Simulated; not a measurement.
**Single-point calculation of ScPd3**

- system: ScPd3 (Pm-3m, 4 atoms in the cell)
- method: DFT, r2SCAN, plane waves, PAW, no spin polarisation

The structure was built on a prototype by a generator; it need not be a known phase. Figures and captions count atoms from 1; the log counts them from 0 in places.

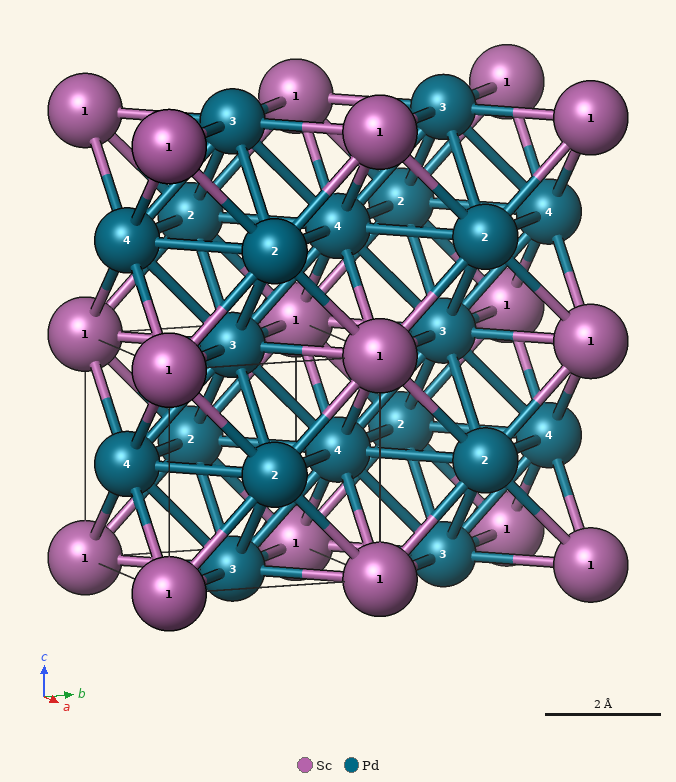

**Figure 1.** The input geometry (ball-and-stick view of the cell of the calculation, repeated 1 × 2 × 2, seen slightly off an axis; atoms are numbered from 1 in the order of the input). An atom can appear more than once, as a periodic image. Near neighbours in the periodic cell (some may lie outside the picture): Sc has 12 Pd at 2.81 Å; Pd has 8 Pd at 2.81 Å and 4 Sc at 2.81 Å.

### Summary

| quantity | value |
| --- | --- |
| outcome | converged |
| space group (tolerance 0.01 Å) | Pm-3m (221) |
| electrons treated | 65 |
| free energy | −23100.7131 eV |
| Fermi energy | 17.673 eV |
| pressure | −0.32 GPa |
| largest force (length of the vector) | under 0.001 eV/Å |
| hardware | 4 threads of Arm Neoverse V2, 24 GiB of memory available, shared host |
| wall time | 1.6 s (CPU time 5.6 s) |
| peak memory | 0.38 GiB |

Settings chosen away from the usual ones: basis.ecutwfc = "300 eV", accuracy = "low". These settings are looser than, or depart from, a standard set-up, so the numbers are not reference values for this system. Warnings of the run: the cutoff is below the recommended one. The input asks for low accuracy.

### Input file
```yaml
crystal:
  lattice:
    - [3.9690020693, 0.0, 0.0]
    - [0.0, 3.9690020693, 0.0]
    - [0.0, 0.0, 3.9690020693]
  atoms:
    - { symbol: Sc, position: [0.0, 0.0, 0.0] }
    - { symbol: Pd, position: [0.0, 0.5, 0.5] }
    - { symbol: Pd, position: [0.5, 0.5, 0.0] }
    - { symbol: Pd, position: [0.5, 0.0, 0.5] }
basis:
  ecutwfc: "300 eV"
  ecutrho_ratio: 4
kpoints:
  mp_grid: { grid: [8, 8, 8] }
hamiltonian:
  xc: r2scan
scf:
  occupations: { method: gaussian, width: 0.05 }
output:
  forces: true
  stress: true
  write_density: true
  write_potential: true
  elf: true
  volumetric_format: npy
accuracy: low
```

Launch command:
```bash
dft run input.yaml --threads 4 --pin off --max-ram 9216MiB --backend cpu --events-out ev --progress --plain --runs-dir out
```

### Log
```
Warning: basis.ecutwfc = 300 eV is below the records' recommended 500 eV, and the density's cutoff is lower with it unless basis.ecutrho_ratio is high enough to keep the records' density cutoff: compare with a run at a higher cutoff
Warning: basis.ecutrho_ratio = 4 (ecutrho = 1200 eV) is below the records' recommended 2000 eV
settings of this run that can trade accuracy for cost: accuracy: low. Do not mix this run's numbers with those of runs without the same settings; the input reference describes each key
Engine: dft, aarch64-unknown-linux-gnu
Pseudopotentials: kind: paw
Pseudopotential: Sc, paw, valence charge 11, recommended cutoff 500 eV (meta_gga), Sc.paw
Pseudopotential: Pd, paw, valence charge 18, recommended cutoff 500 eV (meta_gga), Pd.paw
Functional definition: r2SCAN
  parameter k0 = 0.174
  parameter k1 = 0.065
  parameter a1 = 4.9479
  exchange = r2scan_x(k0 = k0, k1 = k1, a1 = a1)
  correlation = r2scan_c
Crystal: 4 atoms, lattice volume = 62.524 Å³
Basis set: ecut = 300 eV, 739 PW (Γ), exchange–correlation on 72×72×72 points (27 copies of the dense FFT grid, shifted against one another)
Bands: 39, of which v1, the nominal top of the filled ones, is band 33 counted from 1 (32 counted from 0)
Symmetry: 48 space group operations
Space group: Pm-3m (ITA 221), of the structure as read, at distance tolerance 4.0e-5 Å
k-points: 35 of 512
Non-local potential: Sc, projectors of the file, l = 0: 3, l = 1: 2, l = 2: 3, l = 3: 1
Non-local potential: Pd, projectors of the file, l = 0: 2, l = 1: 2, l = 2: 2, l = 3: 1
PAW form: soft (Blöchl's): semilocal exchange-correlation on the pseudo side does not see the compensation charge
PAW frozen core: Sc, regenerated for the run's functional (the file was generated under x = pbe(κ = 0.804, μ = 0.2195149727645171), c = pbe(β = 0.06672455060314922))
PAW frozen core: Pd, regenerated for the run's functional (the file was generated under x = pbe(κ = 0.804, μ = 0.2195149727645171), c = pbe(β = 0.06672455060314922))
PAW one-centre angular grid: Sc, 590 points (default); XC on 160 Gauss nodes
PAW one-centre angular grid: Pd, 590 points (default); XC on 160 Gauss nodes
Initial density: superposition of atomic densities (neutral atoms: chi_scale 0, normalization atom), corrected by the library's trained network
Initial wavefunctions: pseudopotential atomic-orbital guess
Functional: x = r2scan, c = r2scan; τ floored in thin density (d = 2e-4 eV/Å³)
SCF iter   1: F=—  HF=-23100.699409 eV  |F-HF|=—  |Δ(HF+E_count)|=         —  Δρ=2.39e-2  dr2=4.28e-1  dr2_τ=4.01e-2  ethr=1.77e-3  ⟨swp⟩=4.9  Hψ=4602  notcnv=0
preconditioner: auto → Kerker (q_TF=auto, 2.746 Å⁻¹)  [metal: Δε(μ)=0.012 eV  Ē_g=9.997 eV  σ=0.050 eV  W_gap=0.13  n_scr=26 (ndim 8)  ℏωp=29.3 eV  f_vac=0.000  D(μ)=4.22/eV (n_scr^D=32)]
SCF iter   2: F=—  HF=-23100.715003 eV  |F-HF|=—  |Δ(HF+E_count)|=   1.56e-2  Δρ=1.05e-2  dr2=3.37e-2  dr2_τ=9.89e-3  ethr=6.58e-4  ⟨swp⟩=2.0  Hψ=1824  notcnv=0  defer=50
preconditioner: auto → Resta (q_TF=auto, 2.746 Å⁻¹)  ε∞=9.8  [insulator: Δε(μ)=0.120 eV  Ē_g=9.868 eV  σ=0.050 eV  W_gap=0.50  n_scr=26 (ndim 8)  ℏωp=29.3 eV  f_vac=0.000  D(μ)=2.72/eV (n_scr^D=26)  ε∞_Penn≈9.8]
SCF iter   3: F=—  HF=-23100.713869 eV  |F-HF|=—  |Δ(HF+E_count)|=   1.13e-3  Δρ=4.49e-3  dr2=1.37e-2  dr2_τ=7.68e-4  ethr=5.19e-5  ⟨swp⟩=2.0  Hψ=2047  notcnv=0  defer=50
SCF iter   4: F=—  HF=-23100.712977 eV  |F-HF|=—  |Δ(HF+E_count)|=   8.91e-4  Δρ=1.24e-3  dr2=6.45e-4  dr2_τ=9.87e-5  ethr=2.10e-5  ⟨swp⟩=2.0  Hψ=1765  notcnv=0  defer=50
SCF iter   5: F=—  HF=-23100.713120 eV  |F-HF|=—  |Δ(HF+E_count)|=   1.42e-4  Δρ=3.42e-4  dr2=1.42e-4  dr2_τ=4.83e-6  ethr=9.93e-7  ⟨swp⟩=2.0  Hψ=2223  notcnv=0  defer=50
SCF iter   6: F=—  HF=-23100.713130 eV  |F-HF|=—  |Δ(HF+E_count)|=   1.01e-5  Δρ=1.34e-4  dr2=1.97e-5  dr2_τ=2.57e-7  ethr=2.18e-7  ⟨swp⟩=1.9  Hψ=1459  notcnv=0  defer=50
SCF iter   7: F=—  HF=-23100.713147 eV  |F-HF|=—  |Δ(HF+E_count)|=   1.77e-5  Δρ=3.47e-5  dr2=1.35e-6  dr2_τ=2.22e-8  ethr=3.02e-8  ⟨swp⟩=2.1  Hψ=1808  notcnv=0  defer=50
SCF iter   8: F=-23100.713148 eV  HF=-23100.713148 eV  |F-HF|=2.62e-8  |Δ(HF+E_count)|=   5.85e-7  Δρ=6.76e-6  dr2=2.11e-8  dr2_τ=6.05e-10  ethr=1.54e-10  ⟨swp⟩=9.6  Hψ=8020  notcnv=0
SCF 1 converged in 8 iterations: F = -23100.713148 eV  dr2 = 2.11e-8
  greatest PAW one-centre occupation: 1.002 electrons in one spin orbital (limit 2), on the Pd atom at site 2 (counted from 0), in its partial waves of l = 1
SCF converged after 8 iterations
Free energy (F): -23100.713148 eV
Harris-Foulkes:  -23100.713148 eV  (|F-HF|=2.62e-8)
Internal energy: -23100.709868 eV  (E = F + TS)
E sigma→0 (E₀):  -23100.711508 eV
Entropy (-TS):   -0.003280 eV (-0.820 meV/atom)
Fermi energy:    17.672570 eV
--- Per-component energies (eV) ---
  E_band       = -659.105599
  E_kinetic    = 1819.631297
  E_local      = -6433.389828  (includes V_loc(G=0)·N_el)
  E_nonlocal   = 724.249276
  E_hartree    = 2590.433800
  E_xc         = -585.974665
  E_vxc        = -847.832911  (∫ρ·V_xc dr)
  E_paw        = -12278.922505  (= ΣΔE_a)
  E_vpaw       = -1164.725742  (= ΣTr[D̂ρ^β])
  E_aug_tail   = 0.004443  (compensation charges beyond the density's cutoff)
  E_vtau       = 62.083790  (kinetic-family band-sum trace: ∫τ·v_τ [+ j·A + Jᵃ·Aᵃ] dr)
  E_ewald      = -8935.146934
  E_core_change = -1.594752  (= ΣΔE_core)
  E_smearing   = -0.003280  (= −TS)
  E_closure    = 0.000000  (closes the sum)
  Σ components = -23100.713148   (vs F -23100.713148, Δ=0.00e0)
--- Forces (eV/Å), atoms counted from 1 ---
  atom   1  Sc     0.00000000    -0.00000000    -0.00000000
  atom   2  Pd     0.00000000     0.00000000    -0.00000000
  atom   3  Pd     0.00000000     0.00000000     0.00000000
  atom   4  Pd     0.00000000    -0.00000000    -0.00000000
  max |Σ_I F_I| component: 1.85e-28 eV/Å
--- Stress (GPa, compression-positive) ---
       -0.321194       0.000000       0.000000
        0.000000      -0.321194       0.000000
        0.000000       0.000000      -0.321194
  P = ⅓ Tr σ = -0.3212 GPa (-3.212 kbar)
--- Band table (eV; the first three rows and the last of 35) ---
  k-point 0: bands = ["-68.7628", "-68.7183", "-68.7183", "-33.7546", "-33.7546", "-33.7546", "-33.7540", "-33.6477", "-33.6477", "-33.6477", "-33.4788", "-33.4788", "-33.4788", "-11.3866", "-11.3866", "-11.3866", "10.8670", "12.6185", "12.7007", "12.7007", "13.0054", "13.0054", "13.0054", "15.3319", "15.3319", "15.3319", "16.6836", "16.6836", "17.3332", "17.8190", "17.8190", "17.8190", "20.8547", "20.8547", "21.3213", "21.3213", "21.3213", "21.8366", "21.8366"]
  k-point 1: bands = ["-68.7614", "-68.7197", "-68.7182", "-33.7991", "-33.7496", "-33.7496", "-33.7040", "-33.6489", "-33.6489", "-33.6478", "-33.4847", "-33.4826", "-33.4826", "-11.3932", "-11.3874", "-11.3874", "11.0594", "12.7226", "12.7791", "12.8373", "13.0700", "13.1085", "13.1085", "15.2442", "15.3690", "15.3690", "16.5708", "16.6930", "17.2208", "17.4485", "17.4485", "17.8200", "20.0499", "20.7626", "20.8257", "20.8257", "21.3103", "21.8202", "22.6691"]
  k-point 2: bands = ["-68.7570", "-68.7239", "-68.7181", "-33.8341", "-33.7358", "-33.7358", "-33.6537", "-33.6537", "-33.6528", "-33.6479", "-33.4997", "-33.4911", "-33.4911", "-11.4084", "-11.3894", "-11.3894", "11.6059", "12.9816", "13.0058", "13.2173", "13.2505", "13.4056", "13.4056", "15.0076", "15.4534", "15.4534", "16.2709", "16.6673", "16.6673", "16.6899", "16.9321", "17.8218", "18.4646", "20.2603", "20.2603", "20.5393", "21.1194", "21.7822", "24.0401"]
  k-point 34: bands = ["-68.7323", "-68.7323", "-68.7323", "-33.7717", "-33.7717", "-33.7717", "-33.7506", "-33.7498", "-33.5629", "-33.5629", "-33.5629", "-33.4490", "-33.4490", "-11.4081", "-11.4081", "-11.4081", "12.7545", "12.8379", "12.8379", "12.8379", "14.6743", "14.6743", "14.6743", "15.4246", "15.4246", "15.4246", "15.7246", "15.7246", "17.4662", "17.4662", "17.4662", "18.9236", "18.9522", "18.9522", "18.9522", "20.3727", "20.3727", "20.3727", "21.5002"]
settings of this run that can trade accuracy for cost: accuracy: low. Do not mix this run's numbers with those of runs without the same settings; the input reference describes each key
```

### File v_z.tsv
```
# z_ang	v_es[eV]	v_tot[eV]
# format = dft-planar-average/11
# xc	r2scan
# density_cutoff_ev	1200
# datasets	Sc=:simpson_from_first_knot:soft:shift=0	Pd=:simpson_from_first_knot:soft:shift=0
# lattice	3.969002069	0.000000000	0.000000000
# lattice	0.000000000	3.969002069	0.000000000
# lattice	0.000000000	0.000000000	3.969002069
# sites	4
# site	21	0.000000000	0.000000000	0.000000000
# site	46	0.000000000	1.984501035	1.984501035
# site	46	1.984501035	1.984501035	0.000000000
# site	46	1.984501035	0.000000000	1.984501035
0.000000	2.344968e0	-1.200974e1
0.165375	3.317074e0	-1.089041e1
0.330750	5.886093e0	-7.824398e0
0.496125	9.221645e0	-3.634341e0
0.661500	1.249859e1	6.410072e-1
0.826875	1.502433e1	4.034802e0
0.992251	1.617697e1	5.300522e0
1.157626	1.535550e1	3.797582e0
1.323001	1.286832e1	1.741966e-1
1.488376	9.733725e0	-4.186325e0
1.653751	6.616539e0	-8.165846e0
1.819126	4.184763e0	-1.109749e1
1.984501	3.239828e0	-1.218986e1
2.149876	4.184763e0	-1.109749e1
2.315251	6.616539e0	-8.165846e0
2.480626	9.733725e0	-4.186325e0
2.646001	1.286832e1	1.741966e-1
2.811376	1.535550e1	3.797582e0
2.976752	1.617697e1	5.300522e0
3.142127	1.502433e1	4.034802e0
3.307502	1.249859e1	6.410072e-1
3.472877	9.221645e0	-3.634341e0
3.638252	5.886093e0	-7.824398e0
3.803627	3.317074e0	-1.089041e1
```
